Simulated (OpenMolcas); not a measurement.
**Single-point calculation of CHFGaN (part 1 of 2)**

- system: CHFGaN, SMILES N#[C][GaH][F]
- method: CASSCF/ANO-R1, sfX2C (OpenMolcas 26.06)

The geometry comes from this level: PBE0-D4/def2-TZVP.

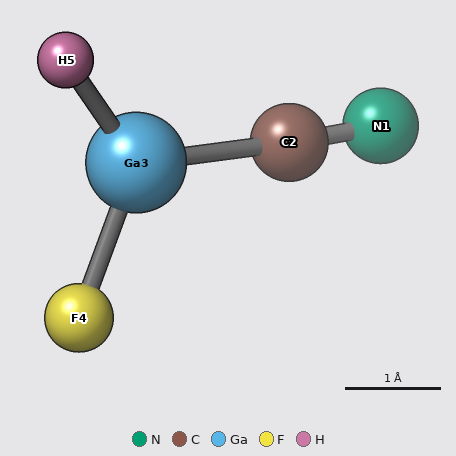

The structure (ball-and-stick view, seen at a tilt; atoms are numbered from 1 in the order of the input). Sticks mark near contacts. Bond lengths as drawn: C–Ga 1.93 Å, C–N 1.15 Å, F–Ga 1.74 Å and Ga–H 1.54 Å.

The input
```
>>> EXPORT MOLCAS_PRINT=2

&GATEWAY
  Coord
  mol.xyz
  Basis
  ANO-R0
  Group
  NoSym

&SEWARD

&RASSCF
  FileOrb
  $CurrDir/step1.LocOrb
  Alter
  2
  1 26 27
  1 28 33
  Spin
  1
  Nactel
  2 0 0
  Inactive
  26
  Ras2
  2
  OrbListing
  Nothing
>>> COPY $Project.RunFile RUNFIL1
>>> COPY $Project.RasOrb INPORB

&GATEWAY
  Coord
  mol.xyz
  Basis
  ANO-R1
  Group
  NoSym
  RICD

&SEWARD
>>> COPY $Project.RunFile RUNFIL2

&EXPBAS

&RASSCF
  FileOrb
  $Project.ExpOrb
  Spin
  1
  Nactel
  2 0 0
  Inactive
  26
  Ras2
  2
  OrbListing
  Nothing
```

File mol.xyz
```
5

N      1.214000    -1.657200     1.266000
C      0.641000    -0.864700     0.656300
Ga    -0.259700     0.519000    -0.345500
F     -1.724700    -0.053500    -1.092600
H      0.179200     1.982700    -0.525600
```

Run on 1 thread of Intel Xeon @ 2.50GHz (Skylake/Cascade Lake), 176 GiB of memory available, shared host.

Launch command:
```bash
export MOLCAS_MEM=1860
pymolcas step2.inp > step2.log
```

The program's output
```
--- Start Module: gateway ---

                                              &GATEWAY

                       available to each process: 1.9 GB of memory, 1 thread

++    Symmetry information:
      ---------------------

                    Character Table for C1

                             E
                    a        1  x, y, xy, Rz, z, xz, Ry, yz, Rx, I
--

++    Basis set information:
      ----------------------

      Basis set label: N.ANO-R...2S1P.

      Electronic valence basis set:
      ------------------
      Associated Effective Charge   7.000000 au
      Associated Actual Charge      7.000000 au
      Nuclear Model: Finite nucleus - Gaussian distribution
        Gaussian exponent, Xi/bohr**(-2):  6.28656E+08

      Shell  nPrim  nBasis  Cartesian Spherical Contaminant
         s      13       2        X
         p       8       1        X

      Basis set label: C.ANO-R...2S1P.

      Electronic valence basis set:
      ------------------
      Associated Effective Charge   6.000000 au
      Associated Actual Charge      6.000000 au
      Nuclear Model: Finite nucleus - Gaussian distribution
        Gaussian exponent, Xi/bohr**(-2):  6.80775E+08

      Shell  nPrim  nBasis  Cartesian Spherical Contaminant
         s      12       2        X
         p       7       1        X

      Basis set label: GA.ANO-R...4S3P1D.

      Electronic valence basis set:
      ------------------
      Associated Effective Charge  31.000000 au
      Associated Actual Charge     31.000000 au
      Nuclear Model: Finite nucleus - Gaussian distribution
        Gaussian exponent, Xi/bohr**(-2):  2.62670E+08

      Shell  nPrim  nBasis  Cartesian Spherical Contaminant
         s      20       4        X
         p      15       3        X
         d       9       1                 X

      Basis set label: F.ANO-R...2S1P.

      Electronic valence basis set:
      ------------------
      Associated Effective Charge   9.000000 au
      Associated Actual Charge      9.000000 au
      Nuclear Model: Finite nucleus - Gaussian distribution
        Gaussian exponent, Xi/bohr**(-2):  5.35469E+08

      Shell  nPrim  nBasis  Cartesian Spherical Contaminant
         s      13       2        X
         p       8       1        X

      Basis set label: H.ANO-R...1S.

      Electronic valence basis set:
      ------------------
      Associated Effective Charge   1.000000 au
      Associated Actual Charge      1.000000 au
      Nuclear Model: Finite nucleus - Gaussian distribution
        Gaussian exponent, Xi/bohr**(-2):  2.12482E+09

      Shell  nPrim  nBasis  Cartesian Spherical Contaminant
         s       7       1        X
--

++    Molecular structure info:
      -------------------------

                    ************************************************
                    **** Cartesian Coordinates / bohr, angstrom ****
                    ************************************************

     Center  Label                x              y              z                     x              y              z
        1      N1               2.294128      -3.131654       2.392393              1.214000      -1.657200       1.266000
        2      C2               1.211314      -1.634046       1.240227              0.641000      -0.864700       0.656300
        3      GA3             -0.490762       0.980768      -0.652900             -0.259700       0.519000      -0.345500
        4      F4              -3.259211      -0.101100      -2.064715             -1.724700      -0.053500      -1.092600
        5      H5               0.338639       3.746760      -0.993240              0.179200       1.982700      -0.525600

                    ***************************************
                    *    InterNuclear Distances / bohr    *
                    ***************************************

               1 N1            2 C2            3 GA3           4 F4            5 H5
    1 N1       0.000000
    2 C2       2.177797        0.000000
    3 GA3      5.825928        3.649418        0.000000
    4 F4       7.738839        5.766989        3.290588        0.000000
    5 H5       7.911955        5.890926        2.907654        5.375743        0.000000

                    *******************************************
                    *    InterNuclear Distances / angstrom    *
                    *******************************************

               1 N1            2 C2            3 GA3           4 F4            5 H5
    1 N1       0.000000
    2 C2       1.152441        0.000000
    3 GA3      3.082948        1.931189        0.000000
    4 F4       4.095217        3.051759        1.741304        0.000000
    5 H5       4.186826        3.117344        1.538664        2.844720        0.000000
--

            Nuclear Potential Energy            224.03050359 au

--- Stop Module: gateway /rc=_RC_ALL_IS_WELL_ ---

--- Start Module: seward ---

                                              &SEWARD

                       available to each process: 1.9 GB of memory, 1 thread

               SEWARD will generate:
                  Multipole Moment integrals up to order  2
                  Kinetic Energy integrals
                  Nuclear Attraction integrals (finite nuclei - Gaussian type)
                  One-Electron Hamiltonian integrals
                  Velocity integrals
                  Relativistic X2C integrals
                  Orbital angular momentum around ( -0.4241   0.0522  -0.3206 )
                  Velocity quadrupole around ( -0.4241   0.0522  -0.3206 )
                  Atomic mean-field integrals
                  Two-Electron Repulsion integrals

                   Integrals are discarded if absolute value <: 1.00E-14
                   Integral cutoff threshold is set to       <: 1.00E-16

            Nuclear Potential Energy            224.03050359 au

      Basis set specifications :
      Symmetry species         a
      Basis functions           34

--- Stop Module: seward /rc=_RC_ALL_IS_WELL_ ---
--- Module seward spent 4 seconds ---

--- Start Module: rasscf ---

                                              &RASSCF

                       available to each process: 1.9 GB of memory, 1 thread

      Header of the ONEINT file:
      --------------------------

      OrdInt status: non-squared

      Cartesian coordinates in angstrom:
      -----------------------------------------------------
      No.  Label        X            Y            Z
      -----------------------------------------------------
       1   N1         1.21400000  -1.65720000   1.26600000
       2   C2         0.64100000  -0.86470000   0.65630000
       3   GA3       -0.25970000   0.51900000  -0.34550000
       4   F4        -1.72470000  -0.05350000  -1.09260000
       5   H5         0.17920000   1.98270000  -0.52560000
      -----------------------------------------------------
      Nuclear repulsion energy =  224.03050359

++    Wave function specifications:
      -----------------------------

      Number of closed shell electrons          52
      Number of electrons in active shells       2
      Max number of holes in RAS1 space          0
      Max nr of electrons in RAS3 space          0
      Number of inactive orbitals               26
      Number of active orbitals                  2
      Number of secondary orbitals               6
      Spin quantum number                      0.0
      State symmetry                             1
--

++    Orbital specifications:
      -----------------------

      Symmetry species                           1
                                                 a
      Frozen orbitals                            0
      Inactive orbitals                         26
      Active orbitals                            2
      RAS1 orbitals                              0
      RAS2 orbitals                              2
      RAS3 orbitals                              0
      Secondary orbitals                         6
      Deleted orbitals                           0
      Number of basis functions                 34
--

++    CI expansion specifications:
      ----------------------------

      Number of CSFs                             3
      Number of spin combinations                3
      Number of determinants                     4
      Number of root(s) required                 1
      Root chosen for geometry opt.              1
      CI root used                               1

      highest root included in the CI            1
      max. size of the explicit Hamiltonian      3
--

++    Optimization specifications:
      ----------------------------

      RASSCF algorithm: Conventional
      Maximum number of macro iterations       200
      Maximum number of SX iterations          100
      Threshold for RASSCF energy            1.000E-08
      Threshold for max MO rotation          1.000E-01
      Threshold for max BLB element          1.000E-04
      Level shift parameter                  5.000E-01
      Make Quasi-Newton update
--

      The MO-coefficients are taken from the file:
      step1.LocOrb
      Title:Localised orbitals

      Total molecular charge    0.00

      Molecular orbitals exchanged:
        In symmetry  1 :  26  27
        In symmetry  1 :  28  33

      ************************************************************************************************************************
      *                                            Wave function control section                                             *
      ************************************************************************************************************************

                                         RASSCF iterations: Energy and convergence statistics
                                         ----------------------------------------------------

          iter iter root      energy       change     param      element    value   shift minimum  type update hh:mm:ss
 Nr of preliminary CI iterations:   1
      Total energies have been shifted. Add                -2000.00 au
        1   1    9    1  -134.42458303    0.00E+00  -5.22E-02   27  30 1  5.70E-03*  0.04   0.00    SX    NO    0:00:00
        2   1    8    1  -134.42558943   -1.01E-03* -1.71E-02   28  30 1  1.82E-03*  0.04   0.00    SX    NO    0:00:00
        3   1    7    1  -134.42570392   -1.14E-04* -6.01E-03   25  32 1 -2.49E-03*  0.04   0.00    SX    NO    0:00:00
        4   1    7    1  -134.42573435   -3.04E-05* -2.94E-03   24  34 1 -1.15E-03*  0.04   0.00    SX    NO    0:00:00
        5   1    7    1  -134.42574240   -8.05E-06* -4.33E-03   25  32 1 -1.43E-03*  0.04   2.50    LS   YES    0:00:00
        6   1    7    1  -134.42574518   -2.78E-06*  1.42E-03   24  34 1  2.68E-03*  0.04   0.76    QN   YES    0:00:00
        7   1    7    1  -134.42575093   -5.74E-06* -1.02E-03   25  32 1  6.93E-04*  0.04   0.90    QN   YES    0:00:00
        8   1    7    1  -134.42575124   -3.17E-07*  1.03E-03   25  32 1 -7.21E-04*  0.04   0.65    QN   YES    0:00:00
        9   1    6    1  -134.42575161   -3.67E-07*  3.04E-04   25  32 1 -2.47E-04*  0.04   1.01    QN   YES    0:00:00
       10   1    6    1  -134.42575169   -7.65E-08* -6.59E-04   25  32 1 -2.56E-04*  0.04   1.35    QN   YES    0:00:00
       11   1    6    1  -134.42575177   -8.26E-08* -3.40E-04   24  34 1 -1.84E-04*  0.04   0.76    QN   YES    0:00:00
       12   1    6    1  -134.42575177   -5.03E-09   1.32E-04   25  32 1 -2.16E-04*  0.04   0.49    SX   YES    0:00:00
       13   1    6    1  -134.42575179   -2.04E-08* -5.09E-05   24  34 1 -1.57E-04*  0.04   0.68    QN   YES    0:00:00
       14   1    5    1  -134.42575180   -1.71E-09   2.28E-05   25  32 1 -7.45E-05   0.04   0.49    QN   YES    0:00:00
      Convergence after 14 iterations
       15   1    5    1  -134.42575180   -1.57E-09   2.28E-05   25  32 1 -8.23E-06   0.04   0.49    QN   YES    0:00:00

      ************************************************************************************************************************
                                                      Wave function printout:
                       occupation of active orbitals, and spin coupling of open shells (u,d: Spin up or down)
      ************************************************************************************************************************

      Note: transformation to natural orbitals
      has been made, which may change the order of the CSFs.

      printout of CI-coefficients larger than  0.05 for root  1
      energy=   -2134.425752
      conf/sym  11     Coeff  Weight
             1  20   0.98173 0.96380
             3  02  -0.19026 0.03620

      Natural orbitals and occupation numbers for root  1
      sym 1:   1.927599   0.072401

      ************************************************************************************************************************
      *                                                    Final results                                                     *
      ************************************************************************************************************************

++    Final optimization conditions:
      ------------------------------

      Average CI energy                           -2134.42575180
      RASSCF energy for state  1                  -2134.42575180
      Super-CI energy                                -0.00000000
      RASSCF energy change                           -0.00000000
      Max change in MO coefficients               2.126E-05
      Max non-diagonal density matrix element     2.281E-05
      Maximum BLB matrix element                 -8.230E-06
      (orbital pair  25,  32 in symmetry   1)
      Norm of electronic gradient            2.102E-05
--

      Final state energy(ies):
      ------------------------

::    RASSCF root number  1 Total energy:  -2134.42575180
      Von Neumann Entropy (Root   1) =  0.22459

      Mulliken population analysis for root number:  1
      -----------------------------------------------

++    Molecular charges:
      ------------------

      Mulliken charges per centre
      ---------------------------

                N1      C2      GA3     F4      H5
      Total    7.0486  6.3329 30.0146  9.3103  1.2937

      N-E     -0.0486 -0.3329  0.9854 -0.3103 -0.2937

      Total electronic charge=   54.000000

      Total            charge=   -0.000000
--

      Expectation values of various properties for root number:  1
      -----------------------------------------------------------

++    Molecular properties:
      ---------------------

      Charge (e):
                      =   -0.0000
      Dipole Moment (debye):
      Origin of the operator (angstrom)=   -0.2244    0.0276   -0.1696
                   X= -9.4024E-01               Y=  4.3064E-01               Z= -7.2873E-01           Total=  1.2651E+00
      Quadrupole Moment (debye*angstrom):
      Origin of the operator (angstrom)=   -0.2244    0.0276   -0.1696
                  XX= -3.9109E+01              XY=  4.2668E-01              XZ= -4.4831E+00              YY= -4.3878E+01
                  YZ=  3.9112E+00              ZZ= -3.6283E+01
      In traceless form (debye*angstrom)
                  XX=  9.7191E-01              XY=  6.4003E-01              XZ= -6.7246E+00              YY= -6.1824E+00
                  YZ=  5.8669E+00              ZZ=  5.2105E+00
--

      LoProp population analysis for root number:  1
      -----------------------------------------------

++    LoProp analysis:
      ----------------

++    Static properties:
      ------------------

      LoProp Charges per center

                   N1       C2       GA3      F4       H5
      Nuclear      7.0000   6.0000  31.0000   9.0000   1.0000
      Electronic  -6.9705  -6.2825 -30.3225  -9.2349  -1.1896

      Total        0.0295  -0.2825   0.6775  -0.2349  -0.1896
--

      Natural Bond Order analysis for root number:  1
```

Cost: the OpenMolcas run behind this (5 atoms in its input) took 22 s of wall time on one thread of Intel Xeon Platinum 8259CL (Skylake/Cascade Lake). The machine was shared with other jobs.
